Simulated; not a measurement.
Input

```
basis:
  gaussian: {orbitals: def2-TZVPD}
crystal:
  periodic: [false, false, false]
  atoms:
    - {symbol: Au, position_ang: [-0.795087, 1.211339, -0.128533]}
    - {symbol: Cl, position_ang: [-2.030230, 3.093438, -0.328353]}
    - {symbol: F, position_ang: [0.619883, -1.208250, 1.502251]}
    - {symbol: F, position_ang: [-0.089475, -1.905087, -0.680192]}
    - {symbol: F, position_ang: [1.892181, -0.577689, -0.430442]}
    - {symbol: P, position_ang: [0.402727, -0.613762, 0.065270]}
hamiltonian: {xc: {name: PBE0}}
output: {forces: true, orbitals: {seedname: orbitals}}
```

Launched as:

```sh
dft run input.yaml --threads 2 --pin off --max-ram 5220MiB --events-out events.jsonl --progress --plain --runs-dir runs
```

Geometry: PBE0-D4/def2-SVP; core potentials replace the inner electrons of Au.

Level of theory: isolated molecule in a Gaussian basis; Kohn-Sham density functional theory, functional PBE0.

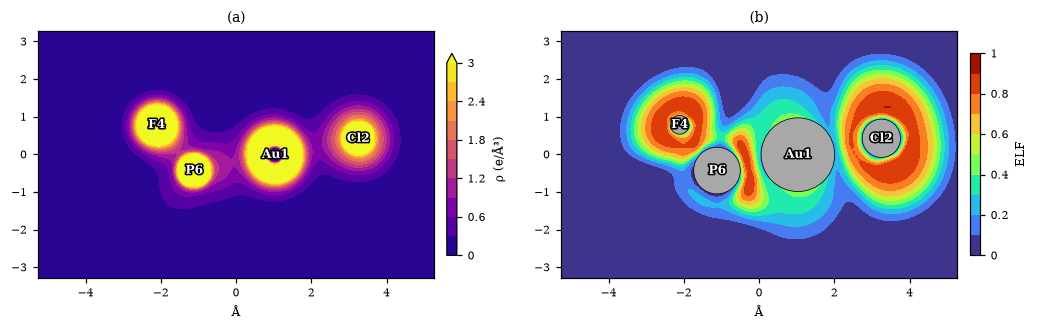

AuClF3P (SMILES F[P+](F)(F)[Au-][Cl]). (a) electron density; (b) electron localisation function on the plane of atoms Au1, P6 and F4. Grey discs cover the atomic cores in the ELF map.

### What does the map show?

- The section cuts through Au, Cl, F and P sites.
- P–F (1.57 Å): the density is about 1.5 e/Å³ at the midpoint; the ELF peaks at about 0.85 between the atoms; a polar covalent bond.
- P–Au (2.19 Å): the density is about 0.92 e/Å³ at the midpoint; the ELF peaks at about 0.85 in the valence shell of P, 0.8 Å from its nucleus, and is about 0.40 at the midpoint.
- Au–Cl (2.26 Å): ρ is about 0.76 e/Å³ halfway; the ELF peaks at about 0.80 in the valence shell of Cl, 0.8 Å from its nucleus, and is about 0.35 at the midpoint.
- The ELF also peaks beside F4, away from the bonds: lone-pair regions.

Cost: the run behind this (6 atoms in its input) took 12 s of wall time on 2 threads of Arm Neoverse V1. The host was shared, so the time is rough. The program was a development build.
